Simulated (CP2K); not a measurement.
# PM6 run of CH3AlO (SMILES O=[CH][AlH2])

What is the vertical ionisation energy of CH3AlO at PM6? 

The calculation is run with CP2K 2026.2.

1 further run of the same task is left out (set aside as unsound or not needed).

**1. The system as given**

CH3AlO has 6 atoms, charge 0, and is taken as a singlet. SMILES: `O=[CH][AlH2]`. The shape comes from a force field and isn't a relaxed structure.

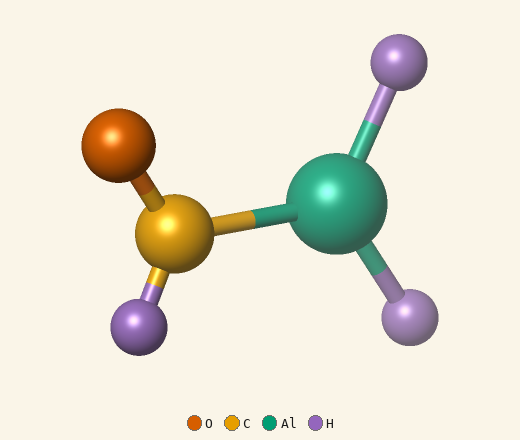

Viewed from a chosen angle; oxygen orange, carbon amber, aluminium teal, hydrogen purple.

**2. Energy and forces at PM6**

The input, molecule.xyz:

```xyz
6

O      0.236300    -1.736300     0.995800
C     -0.128800    -1.059900    -0.010200
Al     0.047700     0.900300    -0.046100
H     -0.442600    -1.560500    -0.883700
H     -0.327600     1.721500    -1.351100
H      0.657100     1.671000     1.249200
```

The input, gas.inp:

```
&GLOBAL
    PROJECT gas
    RUN_TYPE ENERGY_FORCE
    PRINT_LEVEL MEDIUM
&END GLOBAL
&FORCE_EVAL
    METHOD Quickstep
    &DFT
        &QS
            METHOD PM6
            EPS_DEFAULT 1.0E-10
            &SE
                &COULOMB
                    CUTOFF [angstrom] 50
                    RC_RANGE [angstrom] 0
                &END COULOMB
                &EXCHANGE
                    CUTOFF [angstrom] 50
                    RC_RANGE [angstrom] 0
                &END EXCHANGE
            &END SE
        &END QS
        &POISSON
            PERIODIC NONE
            POISSON_SOLVER ANALYTIC
        &END POISSON
        &SCF
            SCF_GUESS ATOMIC
            EPS_SCF 1.0E-07
            MAX_SCF 80
            ADDED_MOS 8
            &DIAGONALIZATION
                ALGORITHM STANDARD
            &END DIAGONALIZATION
            &MIXING
                METHOD DIRECT_P_MIXING
                ALPHA 0.4
            &END MIXING
        &END SCF
        &PRINT
            &MOMENTS
                PERIODIC F
                REFERENCE COM
                MAX_MOMENT 1
            &END MOMENTS
            &MO ON
                ENERGIES T
                OCCUPATION_NUMBERS T
                NDIGITS 6
                &EACH
                    QS_SCF 0
                &END EACH
                ADD_LAST NUMERIC
            &END MO
            &HIRSHFELD OFF
            &END HIRSHFELD
        &END PRINT
    &END DFT
    &SUBSYS
        &CELL
            ABC 13.1 15.5 14.6
            PERIODIC NONE
        &END CELL
        &TOPOLOGY
            COORD_FILE_NAME molecule.xyz
            COORD_FILE_FORMAT XYZ
            &CENTER_COORDINATES
            &END CENTER_COORDINATES
        &END TOPOLOGY
    &END SUBSYS
    &PRINT
        &FORCES ON
        &END FORCES
    &END PRINT
&END FORCE_EVAL
```

Run with:

```
OMP_NUM_THREADS=1 cp2k.psmp -i gas.inp > gas.out 2>&1
```

Log:

```text
CP2K| version string:                                       CP2K version 2026.2
 CP2K| Input file name                                                   gas.inp

 GLOBAL| Basis set file name                                           BASIS_SET
 GLOBAL| Potential file name                                           POTENTIAL
 GLOBAL| Coordinate file name                                       molecule.xyz
 GLOBAL| Method name                                                        CP2K
 GLOBAL| Project name                                                        gas
 GLOBAL| Run type                                                   ENERGY_FORCE
 GLOBAL| FFT library                                                       FFTW3
 GLOBAL| Diagonalization library                                       ScaLAPACK
 GLOBAL| Global print level                                               MEDIUM
 GLOBAL| Total number of message passing processes                             1
 GLOBAL| Number of threads for this process                                    1
 GLOBAL| CPU model name            Intel(R) Xeon(R) Platinum 8375C CPU @ 2.90GHz

 CELL| Volume [angstrom^3]:                                          2964.530000
 CELL| Vector a [angstrom]:      13.100     0.000     0.000   |a| =    13.100000
 CELL| Vector b [angstrom]:       0.000    15.500     0.000   |b| =    15.500000
 CELL| Vector c [angstrom]:       0.000     0.000    14.600   |c| =    14.600000
 CELL| Angle (b,c), alpha [degree]:                                    90.000000
 CELL| Angle (a,c), beta  [degree]:                                    90.000000
 CELL| Angle (a,b), gamma [degree]:                                    90.000000
 CELL| Numerically orthorhombic:                                             YES
 CELL| Periodicity                                                          NONE

 GENERATE|  Preliminary Number of Bonds generated:                             0
 GENERATE|  Achieved consistency in connectivity generation.

                                   2008 - 2015

 SEMIEMPIRICAL|                             Coulomb Integral cutoff/taper values
 SEMIEMPIRICAL| Cutoff [a.u.]                                             94.486
 SEMIEMPIRICAL| Taper  [a.u.]                                             94.486
 SEMIEMPIRICAL| Range  [a.u.]                                              0.000

 SEMIEMPIRICAL|                            Exchange Integral cutoff/taper values
 SEMIEMPIRICAL| Cutoff [a.u.]                                             94.486
 SEMIEMPIRICAL| Taper  [a.u.]                                             94.486
 SEMIEMPIRICAL| Range  [a.u.]                                              0.000

 ATOMIC KIND INFORMATION

  1. Atomic kind: O                                     Number of atoms:       1

     Orbital Basis Set                                             Oxygen_STO-6G

       Number of orbital shell sets:                                           2
       Number of orbital shells:                                               2
       Number of primitive Cartesian functions:                               12
       Number of Cartesian basis functions:                                    4
       Number of spherical basis functions:                                    4
       Norm type:                                                              2

     AE Potential information for                                         Oxygen
       Gaussian exponent of the core charge distribution:               3.753049
       Electronic configuration (s p d ...):                       2   4   0   0

  2. Atomic kind: C                                     Number of atoms:       1

     Orbital Basis Set                                             Carbon_STO-6G

       Number of orbital shell sets:                                           2
       Number of orbital shells:                                               2
       Number of primitive Cartesian functions:                               12
       Number of Cartesian basis functions:                                    4
       Number of spherical basis functions:                                    4
       Norm type:                                                              2

     AE Potential information for                                         Carbon
       Gaussian exponent of the core charge distribution:               3.373250
       Electronic configuration (s p d ...):                       2   2   0   0

  3. Atomic kind: Al                                    Number of atoms:       1

     Orbital Basis Set                                          Aluminium_STO-6G

       Number of orbital shell sets:                                           3
       Number of orbital shells:                                               3
       Number of primitive Cartesian functions:                               18
       Number of Cartesian basis functions:                                   10
       Number of spherical basis functions:                                    9
       Norm type:                                                              2

     AE Potential information for                                      Aluminium
       Gaussian exponent of the core charge distribution:               1.436369
       Electronic configuration (s p d ...):                       2   1   0   0

  4. Atomic kind: H                                     Number of atoms:       3

     Orbital Basis Set                                           Hydrogen_STO-6G

       Number of orbital shell sets:                                           1
       Number of orbital shells:                                               1
       Number of primitive Cartesian functions:                                6
       Number of Cartesian basis functions:                                    1
       Number of spherical basis functions:                                    1
       Norm type:                                                              2

     AE Potential information for                                       Hydrogen
       Gaussian exponent of the core charge distribution:              12.500000
       Electronic configuration (s p d ...):                       1   0   0   0

 MOLECULE KIND INFORMATION

 All atoms are their own molecule, skipping detailed information

 TOTAL NUMBERS AND MAXIMUM NUMBERS

  Total number of            - Atomic kinds:                                   4
                             - Atoms:                                          6
                             - Shell sets:                                    10
                             - Shells:                                        10
                             - Primitive Cartesian functions:                 60
                             - Cartesian basis functions:                     21
                             - Spherical basis functions:                     20

  Maximum angular momentum of the orbital basis functions:                     2

 MODULE QUICKSTEP: ATOMIC COORDINATES IN ANGSTROM

   Atom Kind Element         X             Y             Z       Z(eff)     Mass
      1    1 O     8      6.679050      6.021100      8.346750   6.0000  15.9994
      2    2 C     6      6.313950      6.697500      7.340750   4.0000  12.0107
      3    3 Al   13      6.490450      8.657700      7.304850   3.0000  26.9815
      4    4 H     1      6.000150      6.196900      6.467250   1.0000   1.0079
      5    4 H     1      6.115150      9.478900      5.999850   1.0000   1.0079
      6    4 H     1      7.099850      9.428400      8.600150   1.0000   1.0079

 SCF PARAMETERS         Density guess:                                    ATOMIC
                        --------------------------------------------------------
                        max_scf:                                              80
                        max_scf_history:                                       0
                        max_diis:                                              4
                        --------------------------------------------------------
                        eps_scf:                                        1.00E-07
                        eps_scf_history:                                0.00E+00
                        eps_diis:                                       1.00E-01
                        eps_eigval:                                     1.00E-05
                        --------------------------------------------------------
                        level_shift [a.u.]:                             0.000000
                        added MOs                                         8    0
                        --------------------------------------------------------
                        Mixing method:                           DIRECT_P_MIXING
                        --------------------------------------------------------
                        No outer SCF

 PW_GRID| Information for grid number                                          1
 PW_GRID| Cutoff [a.u.]                                                      1.0
 PW_GRID| spherical cutoff:                                                   NO
 PW_GRID|   Bounds   1             -6       5                Points:          12
 PW_GRID|   Bounds   2             -7       7                Points:          15
 PW_GRID|   Bounds   3             -7       7                Points:          15
 PW_GRID| Volume element (a.u.^3)   7.409         Volume (a.u.^3)     20005.6403
 PW_GRID| Grid span                                                    FULLSPACE

 POISSON| Solver                                                        ANALYTIC
 POISSON| Periodicity                                                       NONE

 Extrapolation method: initial_guess

 Number of electrons:                                                         16
 Number of occupied orbitals:                                                  8
 Number of molecular orbitals:                                                16

 Number of orbital functions:                                                 20
 Number of independent orbital functions:                                     20

 SCF WAVEFUNCTION OPTIMIZATION

  Step     Update method      Time    Convergence         Total energy    Change
  ------------------------------------------------------------------------------
     1 P_Mix/Diag. 0.40E+00    0.0     0.68998525       -14.6517554125 -1.47E+01
     2 P_Mix/Diag. 0.40E+00    0.0     0.41955877       -15.9263618837 -1.27E+00
     3 P_Mix/Diag. 0.40E+00    0.0     0.31039316       -16.8409208385 -9.15E-01
     4 P_Mix/Diag. 0.40E+00    0.0     0.21687867       -17.4501295249 -6.09E-01
     5 P_Mix/Diag. 0.40E+00    0.0     0.14734645       -17.8398454712 -3.90E-01
     6 P_Mix/Diag. 0.40E+00    0.0     0.09873896       -18.0833621927 -2.44E-01
     7 DIIS/Diag.  0.78E-02    0.0     0.10655889       -18.2333913744 -1.50E-01
     8 P_Mix/Diag. 0.40E+00    0.0     0.00149645       -18.4656488077 -2.32E-01
     9 DIIS/Diag.  0.16E-03    0.0     0.00127101       -18.4656501159 -1.31E-06
    10 DIIS/Diag.  0.31E-03    0.0     0.00069022       -18.4656534553 -3.34E-06
    11 DIIS/Diag.  0.48E-03    0.0     0.00081800       -18.4656523985  1.06E-06
    12 DIIS/Diag.  0.27E-03    0.0     0.00113871       -18.4656535038 -1.11E-06
    13 DIIS/Diag.  0.55E-03    0.0     0.00224527       -18.4656515865  1.92E-06
    14 DIIS/Diag.  0.37E-05    0.0     0.00001073       -18.4656541266 -2.54E-06
    15 DIIS/Diag.  0.14E-05    0.0     0.00000427       -18.4656541268 -1.28E-10
    16 DIIS/Diag.  0.17E-06    0.0     0.00000058       -18.4656541268 -1.86E-11
    17 DIIS/Diag.  0.60E-07    0.0     0.00000014       -18.4656541268 -5.79E-13
    18 DIIS/Diag.  0.46E-07    0.0     0.00000010       -18.4656541268 -4.26E-14

  *** SCF run converged in    18 steps ***

  Core-core repulsion energy [eV]:                            597.61777792915382
  Core Hamiltonian energy [eV]:                              -821.24014104623188
  Two-electron integral energy [eV]:                         -557.70727897832012
  Electronic energy [eV]:                                   -1100.09378053539194

  Total energy [eV]:                                         -502.47600260623813

  Atomic reference energy [eV]:                               504.34999217920443
  Heat of formation [kcal/mol]:                                43.21522960780303

 MO| EIGENVALUES AND OCCUPATION NUMBERS
 MO|
 MO|  Index      Eigenvalue [a.u.]        Eigenvalue [eV]             Occupation
 MO|      1              -1.109377             -30.187678               2.000000
 MO|      2              -0.821190             -22.345707               2.000000
 MO|      3              -0.592752             -16.129598               2.000000
 MO|      4              -0.553876             -15.071738               2.000000
 MO|      5              -0.505049             -13.743076               2.000000
 MO|      6              -0.494160             -13.446786               2.000000
 MO|      7              -0.433609             -11.799088               2.000000
 MO|      8              -0.337925              -9.195398               2.000000
 MO|      9              -0.021769              -0.592376               0.000000
 MO|     10               0.040087               1.090819               0.000000
 MO|     11               0.086509               2.354029               0.000000
 MO|     12               0.158765               4.320222               0.000000
 MO|     13               0.163703               4.454581               0.000000
 MO|     14               0.191975               5.223916               0.000000
 MO|     15               0.207927               5.657978               0.000000
 MO|     16               3.940898             107.237299               0.000000
 MO| Sum:                                                              16.000000
 MO| E(Fermi):           -0.337925 a.u.         -9.195398 eV
 MO| Band gap:            0.316155 a.u.          8.603022 eV

 POPULATION ANALYSIS

  # Atom   Element   Kind        Atomic population                    Net charge
       1      O         1                 6.424463                     -0.424463
       2      C         2                 3.907585                      0.092415
       3      Al        3                 2.633833                      0.366167
       4      H         4                 0.900734                      0.099266
       5      H         4                 1.072979                     -0.072979
       6      H         4                 1.060405                     -0.060405
 # Total charge                          16.000000                      0.000000

 SE_DIPOLE| Dipole type                                             non-periodic
 SE_DIPOLE| Moment [a.u.]           0.32277416      -0.79752630       0.91679971
 SE_DIPOLE| Moment [Debye]          0.82041000      -2.02710948       2.33027221
 SE_DIPOLE| Derivative [a.u.]       0.00000000       0.00000000       0.00000000

 ENERGY| Total FORCE_EVAL ( QS ) energy [hartree]            -18.465654126780912

 FORCES| Atomic forces [hartree/bohr]
 FORCES|   Atom     x               y               z               |f|
 FORCES|      1 -2.38377358E-02  5.04907885E-02 -5.98515288E-02   8.18520793E-02
 FORCES|      2  3.18541698E-02 -3.93145840E-02  6.89868305E-02   8.55541199E-02
 FORCES|      3  1.09209807E-02  2.09902924E-02  2.00050029E-02   3.09848404E-02
 FORCES|      4 -9.40690811E-03 -9.90823938E-03 -1.62869890E-02   2.12586251E-02
 FORCES|      5  5.74525637E-04 -8.61891091E-03  6.43957111E-03   1.07742184E-02
 FORCES|      6 -1.01050322E-02 -1.36393467E-02 -1.92928866E-02   2.56974498E-02
 FORCES| Sum     2.81025203E-16  5.82867088E-16 -2.22044605E-16
 FORCES| Total atomic force                                       6.84114766E-16

 MEMORY| Estimated peak process memory [MiB]                                 188

 -------------------------------------------------------------------------------
 ----                             MULTIGRID INFO                            ----
 -------------------------------------------------------------------------------
 total grid count     :          2352              cutoff [a.u.]            1.00

 -------------------------------------------------------------------------------
 -                                                                             -
 -                                T I M I N G                                  -
 -                                                                             -
 -------------------------------------------------------------------------------
 SUBROUTINE                       CALLS  ASD         SELF TIME        TOTAL TIME
                                MAXIMUM       AVERAGE  MAXIMUM  AVERAGE  MAXIMUM
 CP2K                                 1  1.0    0.004    0.004    0.039    0.039
 qs_forces                            1  2.0    0.000    0.000    0.027    0.027
 qs_energies                          1  3.0    0.000    0.000    0.026    0.026
 scf_env_do_scf                       1  4.0    0.000    0.000    0.024    0.024
 scf_env_do_scf_inner_loop           18  5.0    0.001    0.001    0.024    0.024
 qs_scf_new_mos                      18  6.0    0.000    0.000    0.018    0.018
 calculate_dm_sparse                 18  7.0    0.000    0.000    0.011    0.011
 cp_dbcsr_plus_fm_fm_t               18  8.0    0.000    0.000    0.010    0.010
 dbcsr_multiply_generic              18  9.0    0.000    0.000    0.008    0.008
 rebuild_ks_matrix                   19  6.8    0.000    0.000    0.005    0.005
 build_se_fock_matrix                19  7.8    0.000    0.000    0.005    0.005
 qs_init_subsys                       1  2.0    0.001    0.001    0.005    0.005
 qs_ks_update_qs_env                 18  6.0    0.000    0.000    0.005    0.005
 make_m2s                            36 10.0    0.000    0.000    0.004    0.004
 build_fock_matrix_coulomb           19  8.8    0.001    0.001    0.004    0.004
 -------------------------------------------------------------------------------

 -------------------------------------------------------------------------------
```

Wall time 0.89 s (1 thread of Intel Xeon Platinum 8375C at 2.90GHz (Ice Lake), shared host); peak memory 0.19 GiB.

[end of part 1 of 2]
